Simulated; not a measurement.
# One crystal, many levels of theory: PtSe2/PtSe2 (aligned bilayer)

Aim: the gap of PtSe2/PtSe2 (aligned bilayer) at several levels of theory on one structure, with the time that each takes.

Calculated with an electronic-structure code; density functionals, hybrids and G0W0, plane waves, PAW.

## Step 1: Set-up

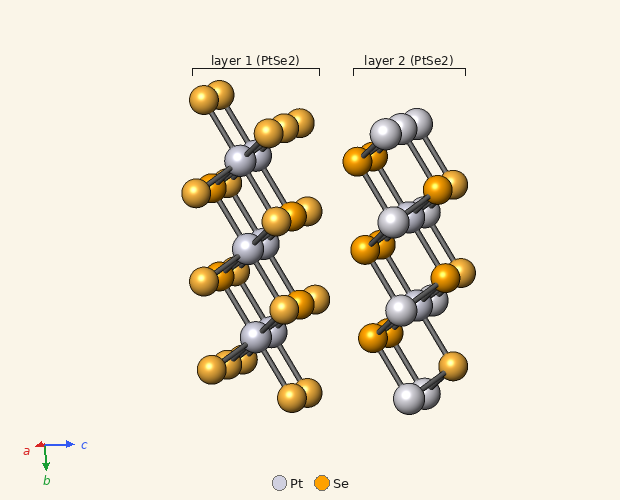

Start, viewed from the side, with the c axis across the page; platinum light grey, selenium orange. 1×2×1 cells are drawn. Some periodic images of atoms are drawn too.

The cell holds 6 atoms: 2 Pt and 4 Se. Its edges and angles: a = 3.740 Å, b = 3.740 Å, c = 39.500 Å, α = 90.0°, β = 90.0°, γ = 120.0°. It derives from Pt1Se2. Regions: layer 1 (PtSe2), 3 atoms (1 Pt and 2 Se); layer 2 (PtSe2), 3 atoms (1 Pt and 2 Se). Vacuum lies along c.

The structure was relaxed with PBE-D3(BJ) (ions only). At the settings of the band run the largest force is still 0.10 eV/Å. The runs that relaxed it are not among those shown. Spin-orbit coupling is left out unless a step names it. The Coulomb interaction is cut off across the vacuum.

The logs state that the PAW files were generated under PBE.

## Step 2: PBE on the 6×6×1 mesh

Levels along a band path and on the mesh show where this functional puts the band edges.

This step: DFT, PBE, plane waves, PAW; PAW set soft_1.

Contents of input.yaml:

```yaml
crystal:
  lattice:
    - [3.74, 0.0, 0.0]
    - [-1.87, 3.2389350102, 0.0]
    - [0.0, 0.0, 39.5]
  atoms:
    - { symbol: Pt, position: [0.0, 0.0, 0.4300956978] }
    - { symbol: Se, position: [0.3333333333, 0.6666666667, 0.4630343396] }
    - { symbol: Se, position: [0.6666666667, 0.3333333333, 0.3969395353] }
    - { symbol: Pt, position: [0.3333333333, 0.6666666667, 0.5699043022] }
    - { symbol: Se, position: [0.6666666667, 0.3333333333, 0.6030604647] }
    - { symbol: Se, position: [0.0, 0.0, 0.5369656604] }
  periodic: [true, true, false]
kpoints:
  mp_grid: { grid: [6, 6, 1] }
  band_path:
    path:
      - [0, 0, 0]
      - [0.5, 0, 0]
      - [0.3333333333333, 0.3333333333333, 0]
      - [0, 0, 0]
    npoints: 10
hamiltonian:
  xc: pbe
  pseudopotentials: { kind: paw, paw: { folder: soft_1 } }
scf:
  occupations: { method: fermi_dirac, width: 0.02 }
  n_extra_bands: 6
output:
  eigenvalues: true
  forces: true
  stress: true
```

Launch:

```sh
dft run input.yaml --threads 32 --pin off --max-ram 82944MiB --backend cuda --events-out ev --progress --plain --runs-dir out --devices 1 --max-vram 78GiB
```

Numbers of over 12 decimals in the logs are rounded to 6 here.

Log:

```text
scf.n_extra_bands = 6 over 50 filled bands (N_el = 100.0): the run solves 56 bands
GPUs: using 1 of 1 available (devices: 1).
Engine: dft, aarch64-unknown-linux-gnu
Pseudopotentials: kind: paw
Pseudopotential: Pt, paw, valence charge 18, recommended cutoff 420 eV (normal), soft_1/Pt.paw
Pseudopotential: Se, paw, valence charge 16, recommended cutoff 420 eV (normal), soft_1/Se.paw
Functional definition: PBE
  parameter kappa = 0.804
  parameter beta = 0.066725
  exchange = pbe_x(kappa = kappa, mu = beta*pi^2/3)
  correlation = pbe_c(beta = beta)
device memory: the entry about to start is reckoned to put 12.8 GiB on a device that reports 166.1 GiB free (of which the cap on the GPU budget leaves the run 78.0 GiB)
GPU FFT provider: cuFFT
GPU libraries: cuBLAS 13.8.1, cuFFT 12.4.0, cuSOLVER 12.3.2
GPU matrix products: emulated (plane waves: as basis.precision tells), large ones in fixed point in workspaces of 1.00 GiB
Crystal: 6 atoms, lattice volume = 478.488 Å³
Basis set: ecut = 420 eV, 9409 PW (Γ), exchange–correlation on 50×50×540 points (8 copies of the dense FFT grid, shifted against one another)
Bands: 56, of which v1, the nominal top of the filled ones, is band 50 counted from 1 (49 counted from 0)
Symmetry: 12 space group operations
Space group: P-3m1 (ITA 164), of the structure as read, at distance tolerance 7.8e-5 Å
k-points: 7 of 36
Non-local potential: Pt, projectors of the file, l = 0: 3, l = 1: 2, l = 2: 2, l = 3: 1
Non-local potential: Se, projectors of the file, l = 0: 2, l = 1: 2, l = 2: 3, l = 3: 1
PAW form: soft (Blöchl's): semilocal exchange-correlation on the pseudo side does not see the compensation charge
PAW one-centre angular grid: Pt, 590 points (default); XC on 64 Gauss nodes
PAW one-centre angular grid: Se, 590 points (default); XC on 64 Gauss nodes
Initial density: superposition of atomic densities (neutral atoms: chi_scale 0, normalization atom)
Initial wavefunctions: pseudopotential atomic-orbital guess
GPU buffer pool allocated for 168750 grid points (all kernels)
GPU transforms: local potential and band sums: pruned to the plane-wave sphere, on 25×25×270
Functional: x = pbe(κ = 0.804, μ = 0.219515), c = pbe(β = 0.066725)
SCF iter   1: F=—  HF=-46929.683172 eV  |F-HF|=—  |Δ(HF+E_count)|=         —  Δρ=4.11e-2  dr2=8.93e0  ethr=3.10e-3  ⟨swp⟩=12.6  Hψ=2057  notcnv=0
preconditioner: auto → Resta (q_TF=auto, 2.102 Å⁻¹)  ε∞=3.0  [insulator: Δε(μ)=1.261 eV  Ē_g=7.975 eV  σ=0.020 eV  W_gap=1.00  n_scr=92 (ndim 8)  ℏωp=11.3 eV  f_vac=0.707  D(μ)=0.00/eV (n_scr^D=0)  ε∞_Penn≈3.0  vacuum switching on, ρ_ref=4.6e-3 e/Å³]
SCF iter   2: F=—  HF=-46928.742171 eV  |F-HF|=—  |Δ(HF+E_count)|=   9.41e-1  Δρ=2.01e-2  dr2=3.56e0  ethr=3.10e-3  ⟨swp⟩=4.0  Hψ=1012  notcnv=0  defer=14
SCF iter   3: F=—  HF=-46928.107573 eV  |F-HF|=—  |Δ(HF+E_count)|=   6.35e-1  Δρ=9.07e-3  dr2=1.74e-1  ethr=3.10e-3  ⟨swp⟩=3.1  Hψ=737  notcnv=0  defer=9
SCF iter   4: F=—  HF=-46928.098474 eV  |F-HF|=—  |Δ(HF+E_count)|=   9.10e-3  Δρ=2.30e-3  dr2=2.41e-1  ethr=1.74e-4  ⟨swp⟩=4.3  Hψ=746  notcnv=0  defer=8
SCF iter   5: F=—  HF=-46928.080897 eV  |F-HF|=—  |Δ(HF+E_count)|=   1.76e-2  Δρ=7.01e-4  dr2=1.54e-2  ethr=1.74e-4  ⟨swp⟩=3.1  Hψ=677  notcnv=0  defer=10
SCF iter   6: F=—  HF=-46928.079506 eV  |F-HF|=—  |Δ(HF+E_count)|=   1.39e-3  Δρ=2.55e-4  dr2=3.01e-4  ethr=1.54e-5  ⟨swp⟩=2.9  Hψ=645  notcnv=0  defer=10
SCF iter   7: F=—  HF=-46928.079406 eV  |F-HF|=—  |Δ(HF+E_count)|=   1.00e-4  Δρ=7.91e-5  dr2=1.78e-4  ethr=3.01e-7  ⟨swp⟩=4.9  Hψ=975  notcnv=0  defer=10
SCF iter   8: F=—  HF=-46928.079549 eV  |F-HF|=—  |Δ(HF+E_count)|=   1.42e-4  Δρ=3.60e-5  dr2=3.11e-5  ethr=1.78e-7  ⟨swp⟩=2.3  Hψ=523  notcnv=0  defer=10
SCF iter   9: F=—  HF=-46928.079859 eV  |F-HF|=—  |Δ(HF+E_count)|=   3.10e-4  Δρ=8.09e-6  dr2=1.99e-6  ethr=3.11e-8  ⟨swp⟩=3.0  Hψ=705  notcnv=0  defer=10
SCF iter  10: F=—  HF=-46928.079859 eV  |F-HF|=—  |Δ(HF+E_count)|=   6.36e-8  Δρ=3.51e-6  dr2=5.52e-7  ethr=1.99e-9  ⟨swp⟩=2.7  Hψ=712  notcnv=0  defer=10
SCF iter  11: F=-46928.079859 eV  HF=-46928.079859 eV  |F-HF|=1.69e-8  |Δ(HF+E_count)|=   2.79e-8  Δρ=9.17e-7  dr2=2.42e-8  ethr=1.00e-10  ⟨swp⟩=16.3  Hψ=2259  notcnv=0
SCF 1 converged in 11 iterations: F = -46928.079859 eV  dr2 = 2.42e-8
[...]
device memory: the entry about to start is reckoned to put 6.4 GiB on a device that reports 182.4 GiB free (of which the cap on the GPU budget leaves the run 78.0 GiB)
NSCF: frozen V_eff on 31 k-points, pencils in batches of 32, up to order 248
SCF converged after 11 iterations
Free energy (F): -46928.079859 eV
Harris-Foulkes:  -46928.079859 eV  (|F-HF|=1.69e-8)
Internal energy: -46928.079859 eV  (E = F + TS)
E sigma→0 (E₀):  -46928.079859 eV
Fermi energy:    -4.754506 eV
--- Per-component energies (eV) ---
  E_band       = -3697.103287
  E_kinetic    = 1632.645744
  E_local      = -496134.350645  (includes V_loc(G=0)·N_el)
  E_nonlocal   = -1008.859447
  E_hartree    = 247053.436570
  E_xc         = -804.279627
  E_vxc        = -903.229568  (∫ρ·V_xc dr)
  E_paw        = -27488.958528  (= ΣΔE_a)
  E_vpaw       = -1390.127604  (= ΣTr[D̂ρ^β])
  E_aug_tail   = 0.000736  (compensation charges beyond the density's cutoff)
  E_ewald      = 229822.285338
  E_smearing   = -0.000000  (= −TS)
  E_closure    = -0.000000  (closes the sum)
  Σ components = -46928.079859   (vs F -46928.079859, Δ=0.00e0)
--- Forces (eV/Å), atoms counted from 1 ---
  atom   1  Pt    -0.00000000    -0.00000000    -0.08447922
  atom   2  Se    -0.00000000    -0.00000000    -0.04788098
  atom   3  Se    -0.00000000     0.00000000    -0.09640960
  atom   4  Pt     0.00000000     0.00000000     0.08447922
  atom   5  Se     0.00000000    -0.00000000     0.09640960
  atom   6  Se     0.00000000     0.00000000     0.04788098
  max |Σ_I F_I| component: 3.47e-17 eV/Å
--- 2D stress c σ (N/m, compression-positive) ---
        1.409507      -0.000000       0.000000
        0.000000       1.409507       0.000000
        0.000000       0.000000       0.000000
  P = ½ c Tr σ = 1.4095 N/m
--- Band table (eV; the first three rows and the last of 7) ---
  k-point 0: bands = [... 46 lower, -5.8351, -5.6923, -5.6923, -5.4865, -2.8479, -2.8479, -2.7215, -2.7215, ... 2 higher]
  k-point 1: bands = [... 46 lower, -5.9167, -5.8768, -5.7514, -5.2336, -4.1251, -3.8310, -3.1991, -2.9891, ... 2 higher]
  k-point 2: bands = [... 46 lower, -6.6732, -6.5181, -6.4630, -6.0715, -4.2027, -3.5031, -3.2926, -2.9841, ... 2 higher]
  k-point 6: bands = [... 46 lower, -6.7430, -6.6489, -6.6376, -6.6376, -4.2961, -3.9353, -3.9353, -3.5709, ... 2 higher]
```

Wall time 1.7 s (1 × NVIDIA GB200 (shared by 2 runs) with 32 threads of Arm Neoverse V2, shared host); peak memory 1.1 GiB.

Reading the cycles: dr2 is the Hartree energy of the density residual (eV), the measure of convergence; HF is the Harris–Foulkes estimate of the energy, which meets the free energy F at convergence.

This step gave:

```
filled bands                    : 50
gap                             : 0.6317 eV
valence top at                  : k = (0.067, 0.067, 0.000)
conduction bottom at            : k = (0.250, 0.000, 0.000)
least direct gap                : 1.071 eV
cell height                     : 39.5 Å
thickness between outer atoms   : 8.142 Å
ionisation potential (top face) : 5.145 eV
electron affinity (top face)    : 4.513 eV
```

Over mesh and path the gap is 0.632 eV, from k = (0.067, 0.067, 0.000) to k = (0.250, 0.000, 0.000). The least direct gap found is 1.071 eV, at k = (0.200, 0.000, 0.000). On the 6×6×1 mesh alone the same run gives 0.937 eV, so that mesh misses an edge of PBE: 0.937 − 0.632 = +0.305 eV.

## Step 3: PBE+SOC on the 6×6×1 mesh

This run has two-component orbitals with spin-orbit coupling.

This step: DFT, PBE with spin-orbit coupling, plane waves, PAW; PAW set soft_1.

input.yaml, the sections that differ from step 2:

```yaml
kpoints:
  mp_grid: { grid: [6, 6, 1] }
  band_path:
    path:
      - [0.0, 0.0, 0.0]
      - [0.5, 0.0, 0.0]
      - [0.3333333333, 0.3333333333, 0.0]
      - [0.0666666667, 0.0666666667, 0.0]
      - [0.25, 0.0, 0.0]
      - [0.2, 0.0, 0.0]
    npoints: 1
hamiltonian:
  xc: pbe
  pseudopotentials: { kind: paw_fr, paw: { folder: soft_1 } }
scf:
  occupations: { method: fermi_dirac, width: 0.02 }
  n_extra_bands: 12
magnetization:
  noncollinear: true
  spin_orbit: true
# crystal, output: as in step 2
```

Log:

```text
[...]
GPUs: using 1 of 1 available (devices: 1).
[...]
non-collinear run that drives no moment, with spin-orbit: no starting moment large enough to seed its density (crystal.atoms[].spin), no starting occupations that ask for one, no magnetisation constraint and no magnetic field, so the semilocal B_xc is pinned to zero
[...]
Crystal: 6 atoms, lattice volume = 478.488 Å³
Basis set: ecut = 420 eV, 9409 PW (Γ), exchange–correlation on 50×50×540 points (8 copies of the dense FFT grid, shifted against one another)
Bands: 112, of which v1, the nominal top of the filled ones, is band 100 counted from 1 (99 counted from 0)
Symmetry: 12 space group operations + 12 with time reversal
[...]
k-points: 7 of 36
Projection manifold: j_resolved (fully-relativistic pseudo-atomic orbitals)
[...]
SCF iter   1: F=—  HF=-46999.911752 eV  |F-HF|=—  |Δ(HF+E_count)|=         —  Δρ=4.28e-2  dr2=1.02e1  dr2_m=0.00e0 (ungated)  ethr=3.10e-3  |M|=0.00e0 ∫|m|=0.00e0 μB  |m|>n=0.0e0 m-floor=0.0e0 τ_xc=0.0e0  β_m=0.30  ⟨swp⟩=15.3  Hψ=2600  notcnv=0
[...]
spin=Noncollinear: Resta preconditioning applied to the charge; magnetization (m_x, m_y, m_z) channels mix plain (no charge-response kernel on spin).
SCF iter   2: F=—  HF=-46998.132379 eV  |F-HF|=—  |Δ(HF+E_count)|=    1.78e0  Δρ=1.52e-2  dr2=4.93e-1  dr2_m=0.00e0 (ungated)  ethr=3.10e-3  |M|=0.00e0 ∫|m|=0.00e0 μB  |m|>n=0.0e0 m-floor=0.0e0 τ_xc=0.0e0  β_m=0.31  ⟨swp⟩=3.4  Hψ=969  notcnv=0  defer=28
[...]
SCF iter   6: F=—  HF=-46998.056599 eV  |F-HF|=—  |Δ(HF+E_count)|=   2.47e-4  Δρ=2.70e-4  dr2=6.03e-4  dr2_m=0.00e0 (ungated)  ethr=9.19e-6  |M|=0.00e0 ∫|m|=0.00e0 μB  |m|>n=0.0e0 m-floor=0.0e0 τ_xc=0.0e0  β_m=0.64  ⟨swp⟩=3.0  Hψ=646  notcnv=0  defer=28
[...]
SCF 1 converged in 10 iterations: F = -46998.055495 eV  dr2 = 2.31e-8
[...]
SCF converged after 10 iterations
[...]
--- Band table (eV; the first three rows and the last of 7) ---
[...]
```

It took 2.3 s on 1 × NVIDIA GB200 (shared by 2 runs) with 32 threads; peak memory 1.3 GiB; 11 s of CPU time.

This step gave:

| Item | Value |
| --- | --- |
| gap | 0.6184 eV |
| valence top at | k = (0.067, 0.067, 0.000) |
| conduction bottom at | k = (0.250, 0.000, 0.000) |
| least direct gap | 1.012 eV |
| cell height | 39.5 Å |
| thickness between outer atoms | 8.142 Å |
| ionisation potential (top face) | 5.103 eV |
| electron affinity (top face) | 4.485 eV |

Over mesh and listed points the gap is 0.618 eV, from k = (0.067, 0.067, 0.000) to k = (0.250, 0.000, 0.000). The least direct gap found is 1.012 eV, at k = (0.200, 0.000, 0.000). On the 6×6×1 mesh alone the same run gives 0.901 eV, so that mesh misses an edge of PBE+SOC: 0.901 − 0.618 = +0.283 eV. PBE+SOC against PBE: 0.618 − 0.632 = −0.014 eV, with the same mesh, set of files (read in its fully relativistic form for the spin-orbit run) and cutoff, and both edges at the same k points. The spin-orbit run sees mesh and listed points alone, so its gap is an upper bound: the coupling can move an edge off these points, and the change over the zone, its sign included where it is small, is not known.

## Step 4: HSE06 on the 6×6×1 mesh

HSE06 mixes in a quarter of exact exchange at short range.

This step: DFT, HSE06, plane waves, PAW; PAW set soft_1.

input.yaml, as its differences from that of step 3:

```diff
@@ -25,13 +25,8 @@
 hamiltonian:
-  xc: pbe
-  pseudopotentials: { kind: paw_fr, paw: { folder: soft_1 } }
+  xc: hse06
+  pseudopotentials: { kind: paw, paw: { folder: soft_1 } }
 scf:
-  occupations: { method: fermi_dirac, width: 0.02 }
-  n_extra_bands: 12
-magnetization:
-  noncollinear: true
-  spin_orbit: true
+  occupations: { method: fixed }
+  n_extra_bands: 6
 output:
   eigenvalues: true
-  forces: true
-  stress: true
```

Log:

```text
[...]
GPUs: using 1 of 1 available (devices: 1).
[...]
davidson cushion auto → on  (no smearing: the cushion is to keep the highest requested band from converging to the state above it; pin scf.eigensolver.cushion to override)
[...]
Crystal: 6 atoms, lattice volume = 478.488 Å³
Basis set: ecut = 420 eV, 9409 PW (Γ)
Bands: 56, of which v1, the nominal top of the filled ones, is band 50 counted from 1 (49 counted from 0)
[...]
k-point 0: bands = [... 46 lower, -6.3081, -6.1503, -6.1503, -5.8700, -2.6759, -2.6759, -2.5372, -2.5372, ... 2 higher]
  k-point 1: bands = [... 46 lower, -6.4899, -6.4631, -6.3065, -5.6984, -4.0425, -3.7355, -3.0238, -2.7907, ... 2 higher]
  k-point 2: bands = [... 46 lower, -7.4052, -7.2254, -7.1382, -6.6778, -4.0994, -3.3517, -3.1105, -2.7643, ... 2 higher]
  k-point 6: bands = [... 46 lower, -7.7050, -7.5955, -7.5489, -7.5489, -4.1836, -3.7762, -3.7762, -3.3679, ... 2 higher]
  the weakly bound empty levels are not read free of the cell's end (exact_exchange)
[key lines of the parts left out:]
Free energy (F): -46938.355120 eV
Fermi energy:    -5.698448 eV
```

Wall time 15 s (1 × NVIDIA GB200 (shared by 2 runs) with 32 threads); peak memory 2.6 GiB; 79 s of CPU time.

Numbers from this step:

```yaml
gap: 1.145 eV
valence_top_at: k = (0.067, 0.067, 0.000)
conduction_bottom_at: k = (0.250, 0.000, 0.000)
least_direct_gap: 1.626 eV
ionisation_potential_top_face: 5.582 eV
electron_affinity_top_face: 4.436 eV
exact_exchange_fraction: 0.25
```

Over mesh and listed points the gap is 1.145 eV, from k = (0.067, 0.067, 0.000) to k = (0.250, 0.000, 0.000). The least direct gap found is 1.626 eV, at k = (0.200, 0.000, 0.000). On the 6×6×1 mesh alone the same run gives 1.515 eV, so that mesh misses an edge of HSE06: 1.515 − 1.145 = +0.370 eV. HSE06 against PBE: 1.145 − 0.632 = +0.513 eV, with the same mesh, files and cutoff, and both edges at the same k points.

## Step 5: G0W0@PBE, 6×6×1 mesh, 274 empty bands, screening to 52 eV, PAW set soft_1 files

G0W0 replaces the xc potential by a self-energy built once from the orbitals of the start. Levels are corrected in the window of bands that the input names, at points of the mesh.

This step: G0W0 on PBE, plane waves, PAW; PAW set soft_1.

input.yaml, as its differences from that of step 4:

```diff
@@ -15,13 +15,4 @@
   mp_grid: { grid: [6, 6, 1] }
-  band_path:
-    path:
-      - [0.0, 0.0, 0.0]
-      - [0.5, 0.0, 0.0]
-      - [0.3333333333, 0.3333333333, 0.0]
-      - [0.0666666667, 0.0666666667, 0.0]
-      - [0.25, 0.0, 0.0]
-      - [0.2, 0.0, 0.0]
-    npoints: 1
 hamiltonian:
-  xc: hse06
+  xc: pbe
   pseudopotentials: { kind: paw, paw: { folder: soft_1 } }
@@ -29,4 +20,8 @@
   occupations: { method: fixed }
-  n_extra_bands: 6
-output:
-  eigenvalues: true
+  convergence: { dr2_threshold: 1.0e-10 }
+gw:
+  n_empty_bands: 274
+  ecut_chi: 52.0
+  qp_bands: [v2, c2]
+  qp_kpoints: band_edges
+  screening: { model: contour_deformation }
```

Log:

```text
GPUs: using 1 of 1 available (devices: 1).
[...]
Crystal: 6 atoms, lattice volume = 478.488 Å³
Basis set: ecut = 420 eV, 9409 PW (Γ)
Bands: 60, of which v1, the nominal top of the filled ones, is band 50 counted from 1 (49 counted from 0)
Symmetry: 12 space group operations
[...]
k-points: 7 of 36
[...]
1    52     -3.8309   -16.2705    -2.3732   -19.2954  0.7180    -3.1536    -3.1791  root
[...]
6    49     -6.6374   -24.7721     3.6180   -21.1786  0.6936    -6.6129    -6.6128  root
     6    50     -6.6374   -24.7721     3.6180   -21.1786  0.6936    -6.6129    -6.6128  root
     6    51     -4.2959   -15.3204    -2.5604   -18.4845  0.7218    -3.6757    -3.6923  root
     6    52     -3.9352   -15.9029    -2.7156   -19.2892  0.7128    -3.2377    -3.2645  root
[key lines of the parts left out:]
SCF converged after 15 iterations
Free energy (F): -46928.079807 eV
Fermi energy:    -5.233398 eV
```

Wall time 7.8 s (1 × NVIDIA GB200 (shared by 2 runs) with 32 threads); peak memory 1.6 GiB.

Numbers from this step:

```
bands summed                                    : 324
plane waves in the screening matrix             : 395
G0W0 gap over the corrected points              : 1.446 eV
k of the valence top                            : 0, 0.1667, 0
k of the conduction bottom                      : 0.3333, 0.3333, 0
starting gap on the mesh                        : 0.9375 eV
Z at the valence top                            : 0.7192
Z at the conduction bottom                      : 0.7218
least direct G0W0 gap over the corrected points : 1.643 eV
```

Over 6 of 7 irreducible mesh points the G0W0 gap is 1.446 eV, from k = (0.000, 0.167, 0.000) to k = (0.333, 0.333, 0.000). The PBE gap of this run on the mesh is 0.937 eV. The two states that bound the G0W0 gap lie that far apart at the start, so the correction of the gap is 1.446 − 0.937 = +0.509 eV.

(Part 1 of 2 ends here.)

[Paths, hosts, dates, memory and timing lines, banners, echoed tables and standing remarks are left out of the program output.]

[Logs are printed without paths, hosts, clocks, repeated set-up lines and the standing remarks that a program may print on its own settings, such as how far it seeks lower states.]

[Runs of the session that timed out or met a known fault of the program may be left out.]

[Cells called generated may have been cut or substituted from an entry of the Crystallography Open Database or the Materials Project.]

[Hosts, paths, dates, database ids (printed as entryN), source tags and the programs' standing remarks are cut or masked in the printed files.]
